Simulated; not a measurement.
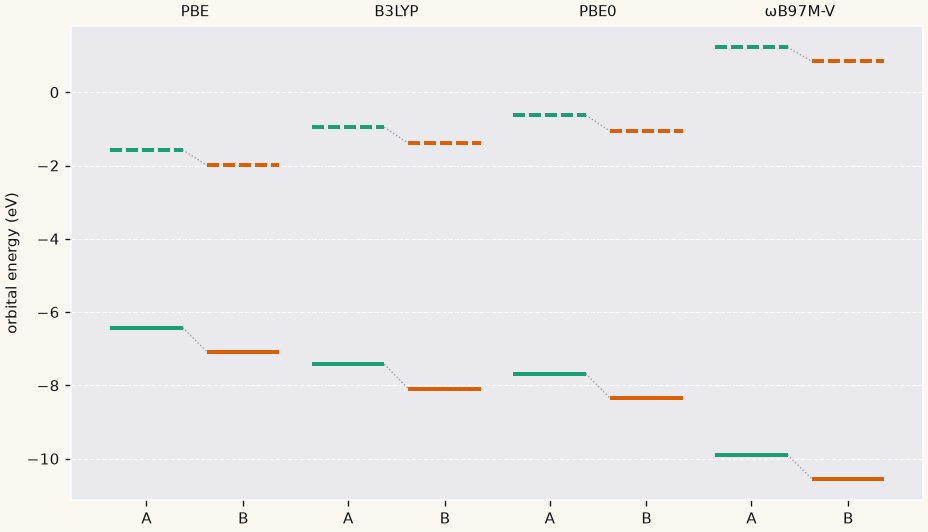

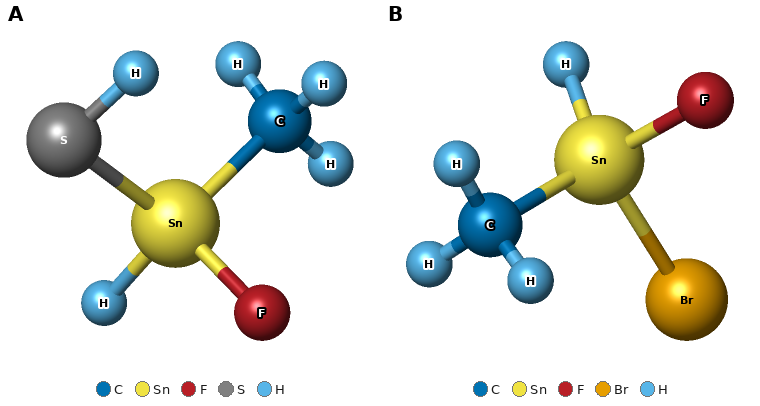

One change: A, CH₅FSSn (SMILES [CH3][Sn@@H]([F])[SH]), becomes B, CH₄BrFSn (SMILES [CH3][Sn@@H]([F])[Br]). SH on Sn is replaced by Br. HOMO (solid) and LUMO (dashed) computed in def2-TZVPP at PBE0-D4/def2-TZVP geometries, both minima by their frequencies, gas phase. Empty levels above zero depend strongly on the basis.

### What does the change do to HOMO and LUMO?

PBE: the HOMO falls by 0.65 eV, the LUMO falls by 0.42 eV, and the separation goes from 4.85 to 5.08 eV. B3LYP: the HOMO falls by 0.67 eV, the LUMO falls by 0.43 eV, and the separation goes from 6.47 to 6.71 eV. PBE0: the HOMO falls by 0.68 eV, the LUMO falls by 0.44 eV, and the separation goes from 7.05 to 7.29 eV. ωB97M-V: the HOMO falls by 0.65 eV, the LUMO falls by 0.38 eV, and the separation goes from 11.12 to 11.40 eV.

### Do the functionals agree on the effect?

They agree on the direction for both levels; the HOMO shift lies between −0.68 and −0.65 eV and the LUMO shift between −0.44 and −0.38 eV, while the separations themselves differ by up to 6.3 eV between functionals.

Caveats: core potentials past krypton; spin-orbit coupling is left out, and with Sn it can shift these values.
